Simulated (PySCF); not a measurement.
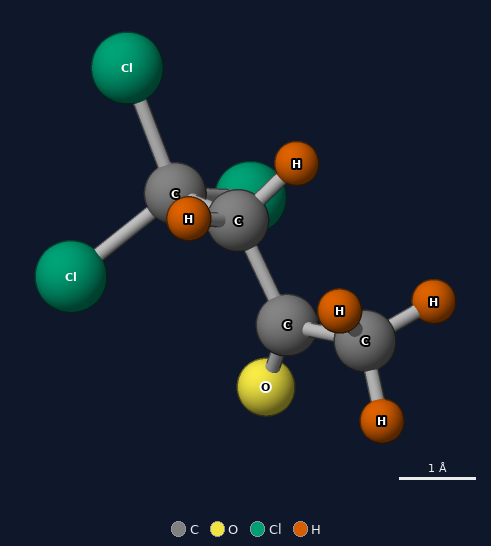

**Figure 1.** The input geometry (ball-and-stick view, seen at a tilt). Bond lengths as drawn: C–C 1.50 to 1.53 Å, C–Cl 1.77 to 1.79 Å, C–H 1.09 Å and C–O 1.20 Å.

# NMR shielding calculation of C4H5Cl3O

The run: NMR shielding calculation of C4H5Cl3O. Method and program: GIAO PBE0/pcSseg-1 NMR shielding, non-relativistic, gas phase (PySCF 2.14.0).

The geometry comes from this level: GFN2-xTB. Figures and captions count atoms from 1; the log counts them from 0 in places.

**Input**
```
{"job": {"kind": "nmr", "xc": "PBE0", "basis": "pcSseg-1"}, "charge": 0, "multiplicity": 1}
C     -2.027966    -0.108242    -0.018775
C     -0.663905     0.361861    -0.444061
O     -0.467453     1.058569    -1.397602
C      0.448597    -0.157036     0.471880
C      1.846533     0.053539    -0.077751
Cl     2.219767     1.777878    -0.250766
Cl     3.035658    -0.663376     1.047846
Cl     2.025864    -0.745561    -1.653514
H     -2.140707    -0.066481     1.060846
H     -2.151323    -1.143042    -0.335086
H     -2.793722     0.492908    -0.501154
H      0.368869     0.362794     1.430349
H      0.295398    -1.223325     0.650061
```

The first line tells a small driver script what to run in PySCF; the rest is the geometry in Å.

Machine: 1 CPU thread, shared host.

Run as:
```bash
OMP_NUM_THREADS=1 python <driver script> task.json out
```

**The program's output**
```
coarse grid: 13408 points
cycle   1  E = -1610.1866848713  dE =  1.199e+00  |g| = 9.502e-01  |ddm| = 3.432e+00
cycle   2  E = -1609.5564188517  dE =  6.303e-01  |g| = 2.017e+00  |ddm| = 2.984e+00
cycle   3  E = -1610.3812992578  dE = -8.249e-01  |g| = 1.564e-01  |ddm| = 2.292e+00
cycle   4  E = -1610.3849249687  dE = -3.626e-03  |g| = 1.024e-01  |ddm| = 1.809e-01
cycle   5  E = -1610.3867978384  dE = -1.873e-03  |g| = 3.349e-02  |ddm| = 9.870e-02
cycle   6  E = -1610.3870616648  dE = -2.638e-04  |g| = 6.075e-03  |ddm| = 3.565e-02
cycle   7  E = -1610.3870686914  dE = -7.027e-06  |g| = 1.598e-03  |ddm| = 6.259e-03
final grid: 118144 points
cycle   8  E = -1610.4425925930  dE = -2.537e-05  |g| = 1.300e-02  |ddm| = 2.535e-02
cycle   9  E = -1610.4425048895  dE =  8.770e-05  |g| = 2.490e-02  |ddm| = 2.793e-02
cycle  10  E = -1610.4426236952  dE = -1.188e-04  |g| = 2.054e-03  |ddm| = 2.056e-02
cycle  11  E = -1610.4426244274  dE = -7.322e-07  |g| = 4.540e-04  |ddm| = 1.882e-03
cycle  12  E = -1610.4426244696  dE = -4.223e-08  |g| = 1.428e-04  |ddm| = 5.242e-04
cycle  13  E = -1610.4426244738  dE = -4.247e-09  |g| = 4.319e-05  |ddm| = 1.602e-04
cycle  14  E = -1610.4426244743  dE = -4.411e-10  |g| = 5.408e-06  |ddm| = 4.071e-05
```

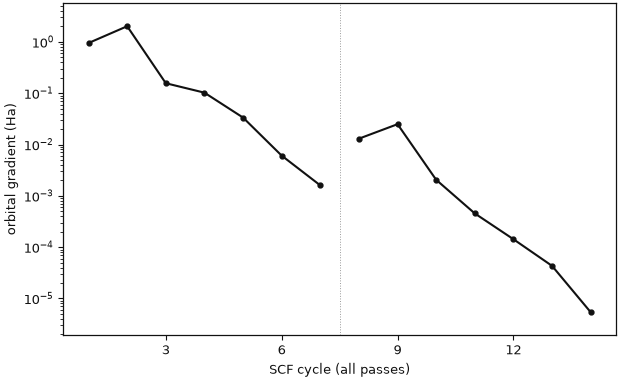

**Figure 2.** Convergence of the self-consistent field: orbital gradient against the SCF cycle. The dotted line marks the change from a coarse to the final integration grid. The first 7 cycles use a coarse grid, the final grid takes over at cycle 8, and the field converges after 14 cycles in all.

```
converged SCF energy = -1610.4426244743

GIAO shielding tensors (ppm)
atom      isotropic    diamagn.    paramagn.     s11        s22        s33       span
  0 C      155.006     250.875     -95.869    133.790    137.820    193.409     59.619
  1 C      -15.018     246.206    -261.224   -108.281    -33.583     96.811    205.092
  2 O     -350.929     398.569    -749.498   -969.551   -441.571    358.336   1327.887
  3 C      119.500     251.267    -131.766     93.177    105.825    159.499     66.322
  4 C       67.487     239.999    -172.511     46.006     75.499     80.958     34.952
  5 Cl     471.883    1144.709    -672.827    143.945    338.783    932.920    788.974
  6 Cl     452.487    1144.340    -691.854    106.063    290.757    960.640    854.576
  7 Cl     483.604    1144.870    -661.266    159.726    343.037    948.049    788.323
  8 H       29.572      29.039       0.532     26.117     29.898     32.700      6.582
  9 H       29.566      28.339       1.228     26.609     28.628     33.462      6.853
 10 H       29.601      27.728       1.872     26.019     27.513     35.270      9.251
 11 H       28.370      29.165      -0.796     25.022     27.538     32.550      7.528
 12 H       28.147      29.784      -1.637     24.636     26.481     33.323      8.688
```

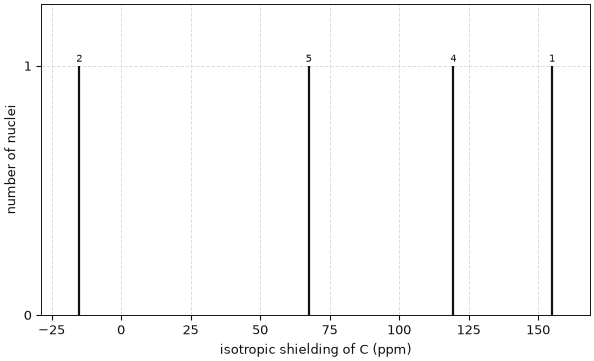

**Figure 3.** Isotropic shieldings of the carbon nuclei in this fixed geometry, labelled by atom number; shielding grows to the right, so chemical shift grows to the left. The least shielded is C2 (−15.0 ppm), the most shielded C1 (155.0 ppm).

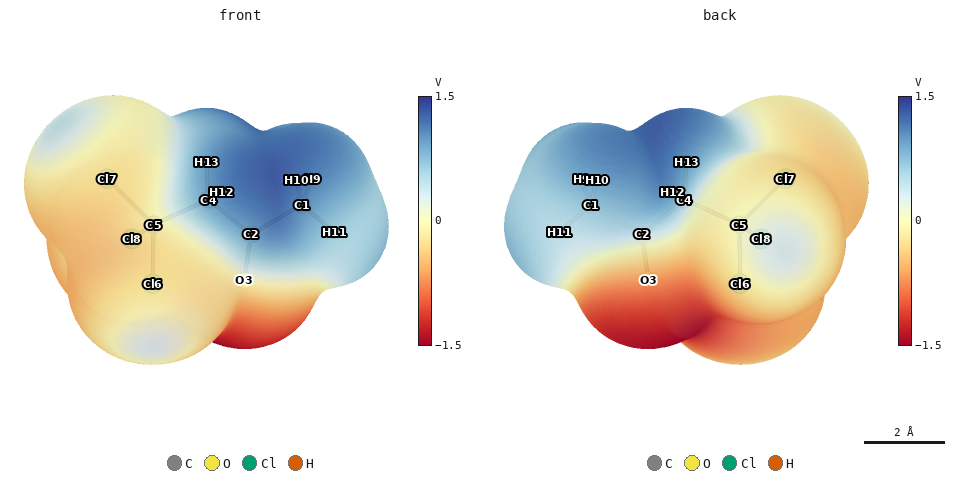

**Figure 4.** The molecular electrostatic potential painted on the density surface at 0.001 e/bohr³, seen at a tilt and from behind; the colour scale runs from red (negative) to blue (positive). Its dipole moment is 3.95 D.

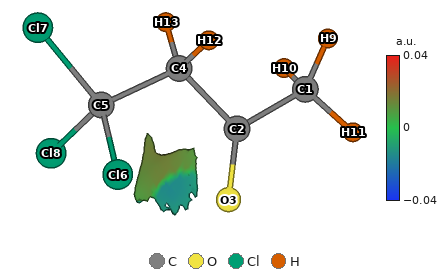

**Figure 5.** Non-covalent interaction (NCI) plot: the surface where the reduced density gradient is 0.5, for densities under 0.05 a.u., coloured by sign(λ₂)ρ; seen at a tilt.

**Results in brief**

| quantity | value |
| --- | --- |
| outcome | converged |
| total energy | −1610.442624 hartree |
| HOMO | −7.71 eV |
| LUMO | −0.87 eV |
| dipole moment | 3.95 D |
| isotropic shielding, C | −15.0 to 155.0 ppm |
| isotropic shielding, O | −350.9 ppm |
| isotropic shielding, Cl | 452.5 to 483.6 ppm |
| isotropic shielding, H | 28.1 to 29.6 ppm |
| wall time | 29 s |
| peak memory | 0.82 GiB |

Hardware used: one thread of Arm Neoverse V2. The machine was shared with other jobs.
